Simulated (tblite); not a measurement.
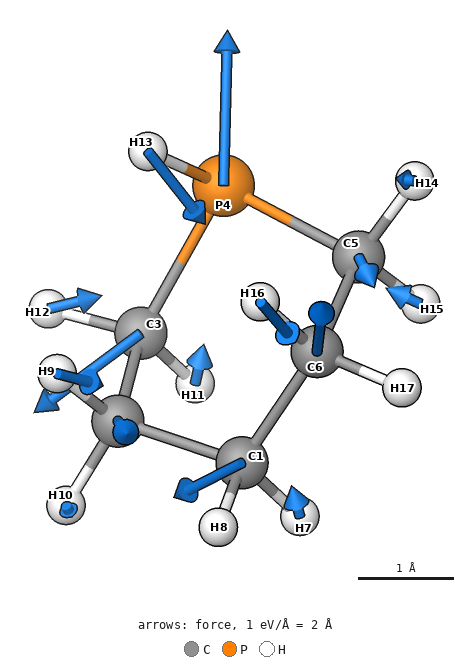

Starting geometry of C₅H₁₁P with the computed forces as blue arrows. Style: ball-and-stick. Shown at a tilt.

Level of theory: tblite 0.8.0, GFN2-xTB geometry optimisation, gas phase. 

What follows when this structure is relaxed?

Answer. It isn't relaxed: the largest force vector, on the P atom, is 0.84 eV/Å. The final displacements follow the starting forces only in part (cosine between the two patterns 0.41). The energy falls by 0.064 eV in 33 geometry steps. The atom that moves furthest after the best rigid fit is an H atom (0.074 Å). Largest moves by element: H 0.074 Å, P 0.037 Å, C 0.032 Å. Near-neighbour distances that change, for instance: H–P 1.435 → 1.404 Å, C–P 1.835 → 1.858 Å, C–C 1.541 → 1.526 Å, C–H 1.107 → 1.094 Å. Bond angles that change, for instance: C–P–H 98.1° → 95.0°.

The GFN2-xTB geometry optimisation behind this (17 atoms in its input) took 0.17 s on one thread of Intel Xeon Platinum 8488C, with a peak memory of 0.18 GiB. The host was shared with other jobs, which can slow a run.
